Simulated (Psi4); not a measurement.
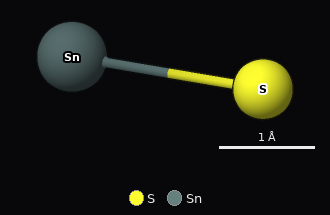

*The input geometry (ball-and-stick view, seen at a tilt). Sticks mark near contacts.*

Bond lengths as drawn: S–Sn 2.21 Å.

**Single-point calculation, with input and output: SnS**

System: SnS, SMILES [S][Sn].
Method: B3LYP/def2-TZVPP, RKS, core potentials def2 (Psi4 1.11).

### Input (calc.py)
```python
import psi4

psi4.set_memory(1600000000)
psi4.set_num_threads(1)
psi4.core.set_output_file('psi4.out', False)

molecule = psi4.geometry("""
0 1
S      0.000000     0.000000     0.000000
Sn     0.000000     0.000000     2.209026
symmetry c1
""")

psi4.set_options({
    'basis': 'def2-TZVPP',
    'scf_type': 'df',
    'soscf': True,
})

result = psi4.energy("b3lyp")
print(f'b3lyp energy: {result:.10f} Eh')
```

Hardware: 1 thread of Intel Xeon @ 2.50GHz (Skylake/Cascade Lake), 64 GiB of memory available, shared host.

Launched with:
```bash
python calc.py
```

### The program's output
```
=> Loading Basis Set <=

    Name: DEF2-TZVPP
    Role: ORBITAL
    Keyword: BASIS

    !!!  WARNING: ECP capability is in beta. Please check occupations closely.  !!!

         ---------------------------------------------------------
                                   SCF
                              RKS Reference
                        1 Threads,   1525 MiB Core
         ---------------------------------------------------------

  ==> Geometry <==

    Molecular point group: c1
    Full point group: C_inf_v

    Geometry (in Angstrom), charge = 0, multiplicity = 1:

       Center              X                  Y                   Z               Mass
    ------------   -----------------  -----------------  -----------------  -----------------
         S            0.000000000000     0.000000000000    -1.743989129739    31.972071174400
         SN           0.000000000000     0.000000000000     0.465036870261   119.902201630000

  Running in c1 symmetry.

  Rotational constants: A = ************  B =      0.13686  C =      0.13686 [cm^-1]
  Rotational constants: A = ************  B =   4103.00293  C =   4103.00293 [MHz]
  Nuclear repulsion =   84.322401889267027

  Charge       = 0
  Multiplicity = 1
  Electrons    = 38
  Nalpha       = 19
  Nbeta        = 19

  ==> Algorithm <==

  SCF Algorithm Type is DF.
  DIIS enabled.
  MOM disabled.
  Fractional occupation disabled.
  Guess Type is SAD.
  Energy threshold   = 1.00e-06
  Density threshold  = 1.00e-06
  Integral threshold = 1.00e-12

  ==> Primary Basis <==

  Basis Set: DEF2-TZVPP
    Blend: DEF2-TZVPP
    Number of shells: 30
    Number of basis functions: 92
    Number of Cartesian functions: 107
    Spherical Harmonics?: true
    Max angular momentum: 3

  Core potential: DEF2-TZVPP
    Number of shells: 4
    Number of ECP primitives: 18
    Number of ECP core electrons: 28
    Max angular momentum: 3

  ==> DFT Potential <==

   => LibXC <=

    Version 7.1.2

   => Composite Functional: B3LYP <=

    B3LYP Hyb-GGA Exchange-Correlation Functional

    Deriv               =              1
    GGA                 =           TRUE
    Meta                =          FALSE

    Exchange Hybrid     =           TRUE
    MP2 Hybrid          =          FALSE

   => Exchange Functionals <=

    0.0800   Slater exchange
    0.7200         Becke 88

   => Exact (HF) Exchange <=

    0.2000               HF

   => Correlation Functionals <=

    0.1900   Vosko, Wilk & Nusair (VWN5_RPA)
    0.8100   Lee, Yang & Parr

   => LibXC Density Thresholds  <==

    XC_HYB_GGA_XC_B3LYP:  1.00E-15

   => Molecular Quadrature <=

    Radial Scheme          =       TREUTLER
    Pruning Scheme         =           NONE
    Nuclear Scheme         =       TREUTLER

    Blocking Scheme        =         OCTREE
    BS radius alpha        =              1
    Pruning alpha          =              1
    Radial Points          =             75
    Spherical Points       =            302
    Total Points           =          42765
    Total Blocks           =            413
    Max Points             =            255
    Max Functions          =             91
    Weights Tolerance      =       1.00E-15

   => Loading Basis Set <=

    Name: (DEF2-TZVPP AUX)
    Role: JKFIT
    Keyword: DF_BASIS_SCF

  ==> Integral Setup <==

  DFHelper Memory: AOs need 0.025 GiB; user supplied 1.027 GiB.
  SCF_SUBTYPE=INCORE selected. In-core MEM_DF algorithm will be used.
  Using in-core AOs.

  ==> MemDFJK: Density-Fitted J/K Matrices <==

    J tasked:                   Yes
    K tasked:                   Yes
    wK tasked:                   No
    Memory [MiB]:              1051
    Algorithm:                 Core
    Schwarz Cutoff:           1E-12
    Mask sparsity (%):       1.5359
    Fitting Condition:        1E-10

   => Auxiliary Basis Set <=

  Basis Set: (DEF2-TZVPP AUX)
    Blend: DEF2-UNIVERSAL-JKFIT
    Number of shells: 84
    Number of basis functions: 346
    Number of Cartesian functions: 464
    Spherical Harmonics?: true
    Max angular momentum: 5

  Cached 100.0% of DFT collocation blocks in 0.091 [GiB].

  Minimum eigenvalue in the overlap matrix is 3.8933756279E-03.
  Reciprocal condition number of the overlap matrix is 9.6758464808E-04.
    Using symmetric orthogonalization.

  ==> Pre-Iterations <==

  SCF Guess: Superposition of Atomic Densities via on-the-fly atomic UHF (no occupation information).

 WARNING: Atomic UHF is not converging! Try casting from a smaller basis or call Rob at CCMST.
   -------------------------
    Irrep   Nso     Nmo
   -------------------------
     A         92      92
   -------------------------
    Total      92      92
   -------------------------

  ==> Iterations <==

                           Total Energy        Delta E     RMS |[F,P]|

   @DF-RKS iter SAD:  -611.30135309729940   -6.11301e+02   0.00000e+00
   @DF-RKS iter   1:  -612.40564298537504   -1.10429e+00   8.34126e-03 DIIS/ADIIS
   @DF-RKS iter   2:  -612.23573108634753    1.69912e-01   1.02494e-02 DIIS/ADIIS
   @DF-RKS iter   3:  -612.55189099823133   -3.16160e-01   3.75882e-03 DIIS/ADIIS
   @DF-RKS iter   4:  -612.63811404430567   -8.62230e-02   1.00650e-03 SOKS, nmicro=5
   @DF-RKS iter   5:  -612.64255288489483   -4.43884e-03   1.82818e-05 SOKS, nmicro=5
   @DF-RKS iter   6:  -612.64255749595031   -4.61106e-06   9.24506e-07 SOKS, nmicro=5
   @DF-RKS iter   7:  -612.64255749718131   -1.23100e-09   1.28042e-08 SOKS, nmicro=conv
  Energy and wave function converged.

  ==> Post-Iterations <==

   Electrons on quadrature grid:
      Ntotal   =   38.0000003047 ; deviation = 3.047e-07

    Orbital Energies [Eh]
    ---------------------

    Doubly Occupied:

       1A    -88.830826     2A     -7.907480     3A     -5.866643
       4A     -5.866512     5A     -5.866512     6A     -5.118309
       7A     -3.461025     8A     -3.461025     9A     -3.451378
      10A     -1.043320    11A     -1.043318    12A     -1.039516
      13A     -1.035536    14A     -1.035536    15A     -0.667806
      16A     -0.433650    17A     -0.265082    18A     -0.260778
      19A     -0.260778

    Virtual:

      20A     -0.098792    21A     -0.098792    22A      0.005736
      23A      0.092905    24A      0.092905    25A      0.126805
      26A      0.142082    27A      0.157223    28A      0.157223
      29A      0.197308    30A      0.199893    31A      0.199893
      32A      0.317138    33A      0.317138    34A      0.366933
      35A      0.383312    36A      0.383313    37A      0.471733
      38A      0.475475    39A      0.475475    40A      0.678132
      41A      0.678132    42A      0.711713    43A      0.711713
      44A      0.742296    45A      0.742296    46A      0.747861
      47A      0.842184    48A      0.931862    49A      0.931862
      50A      0.961903    51A      1.077552    52A      1.077553
      53A      1.084709    54A      1.084709    55A      1.275994
      56A      1.474404    57A      1.474408    58A      1.544360
      59A      1.544360    60A      1.603591    61A      1.683964
      62A      1.683964    63A      1.721114    64A      1.721114
      65A      1.837200    66A      1.837200    67A      1.839315
      68A      2.031037    69A      2.031037    70A      2.229399
      71A      2.229552    72A      2.229552    73A      2.278155
      74A      2.278155    75A      2.370026    76A      2.370026
      77A      2.634094    78A      3.302733    79A      6.696662
      80A      6.696808    81A      6.775359    82A      6.775359
      83A      6.812187    84A      8.846625    85A      8.846625
      86A      9.131919    87A     18.371768    88A     36.043080
      89A     36.708237    90A     36.708237    91A     37.006345
      92A    112.763480

    Final Occupation by Irrep:
              A
    DOCC [    19 ]
    NA   [    19 ]
    NB   [    19 ]

  @DF-RKS Final Energy:  -612.64255749718131

   => Energetics <=

    Nuclear Repulsion Energy =             84.3224018892670273
    One-Electron Energy =               -1095.0233340012316603
    Two-Electron Energy =                 433.4673244126319105
    DFT Exchange-Correlation Energy =     -35.4089497978485781
    Empirical Dispersion Energy =           0.0000000000000000
    VV10 Nonlocal Energy =                  0.0000000000000000
    Total Energy =                       -612.6425574971813148

Computation Completed

Properties will be evaluated at   0.000000,   0.000000,   0.000000 [a0]

Properties computed using the SCF density matrix

 Multipole Moments:

 ------------------------------------------------------------------------------------
     Multipole            Electronic (a.u.)      Nuclear  (a.u.)        Total (a.u.)
 ------------------------------------------------------------------------------------

 L = 1.  Multiply by 2.5417464519 to convert [e a0] to [Debye]
 Dipole X            :         -0.0000003            0.0000000           -0.0000003
 Dipole Y            :          0.0000002            0.0000000            0.0000002
 Dipole Z            :         34.7171833          -33.3971580            1.3200253
 Magnitude           :                                                    1.3200253

 ------------------------------------------------------------------------------------

	total time  =          7 seconds =       0.12 minutes
```

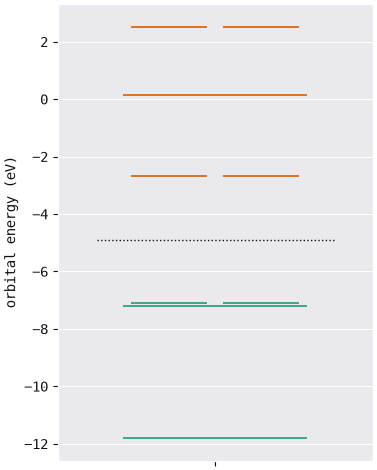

*Orbital energies near the frontier; the dotted line parts filled from empty levels, and levels within 0.02 eV of each other stand side by side.*

Highest filled −7.10 eV, lowest empty −2.69 eV, 4.41 eV apart.

### Summary

```csv
quantity,value
outcome,converged
total energy,−612.642557 hartree
basis functions,92
HOMO,−7.10 eV
LUMO,−2.69 eV
dipole moment,3.36 D
wall time,7.8 s
peak memory,0.32 GiB
```
